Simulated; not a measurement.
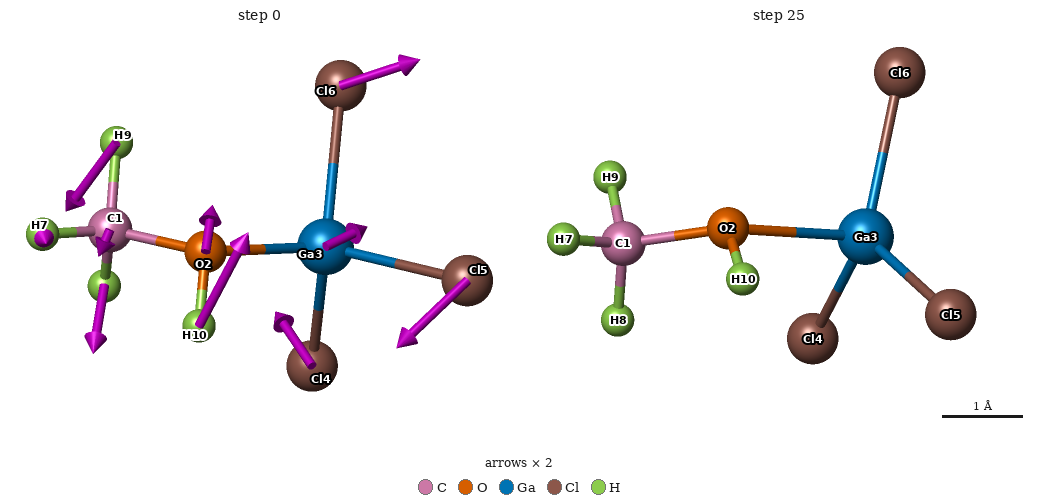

The structure of CH$_{4}$Cl$_{3}$GaO (coarse preliminary run) before (left) and after (right) a relaxation, at one scale. The purple arrows give the displacements, 2 times their true length.

The picture is a ball-and-stick view, seen at a tilt.

The start comes from a force field.

Level of theory: RKS PBE-D4/def2-SVP.

Input file:
```yaml
crystal:
  periodic: [false, false, false]
  atoms:
    - {symbol: C, position_ang: [0.409400, -1.101700, 0.835300]}
    - {symbol: O, position_ang: [0.912000, -0.092700, -0.036000]}
    - {symbol: Ga, position_ang: [-0.445400, 1.061400, -0.628000]}
    - {symbol: Cl, position_ang: [-1.870300, -0.043600, -1.747800]}
    - {symbol: Cl, position_ang: [0.483300, 2.575200, -1.948700]}
    - {symbol: Cl, position_ang: [-1.353300, 2.081500, 1.107100]}
    - {symbol: H, position_ang: [1.186000, -1.756800, 1.150200]}
    - {symbol: H, position_ang: [-0.397300, -1.635100, 0.314800]}
    - {symbol: H, position_ang: [-0.041000, -0.561700, 1.783500]}
    - {symbol: H, position_ang: [1.199800, -0.577600, -0.827600]}
basis:
  gaussian: {orbitals: def2-SVP}
hamiltonian: {xc: pbe, dispersion: d4}
relax: {f_tol: 0.03, max_steps: 200}
```

Command:
```bash
dft run in.yaml --threads 4 --pin off --events-out ev --progress --plain --max-ram 11315MiB
```

Question: Summarise the run.

Answer: The largest move after the best rigid fit is that of H10, 0.72 Å. By element the largest moves are H 0.72 Å, Cl 0.64 Å, Ga 0.36 Å, O 0.35 Å, C 0.19 Å. Among the contacts that change: O2–Ga3 1.877 → 2.075 Å, C1–H9 1.180 → 1.105 Å, Ga3–Cl6 2.208 → 2.157 Å, Ga3–Cl4 2.123 → 2.173 Å. Bond angles that change, for instance: O2–Ga3–Cl5 107.8° → 91.1°, C1–O2–Ga3 111.9° → 122.7°, Cl5–Ga3–Cl6 109.0° → 119.6°. Among other motions, groups turn about O2–Ga3 by about 45°. Over 21 accepted moves (25 points after the start) the energy falls by 68.2 kJ/mol. Largest force component: 3.5 eV/Å at the start, 0.0056 eV/Å at the end. The line search rejected the trial steps at points 2, 16, 17, 20 of the run, counted from 0. The forces were under the threshold at step 18 (counted from 0), but the run went on from there.

The run behind this (10 atoms in its input) took 49 s of wall time on 4 threads of Arm Neoverse V1. The host was shared, so the time is rough. The program was a development build.
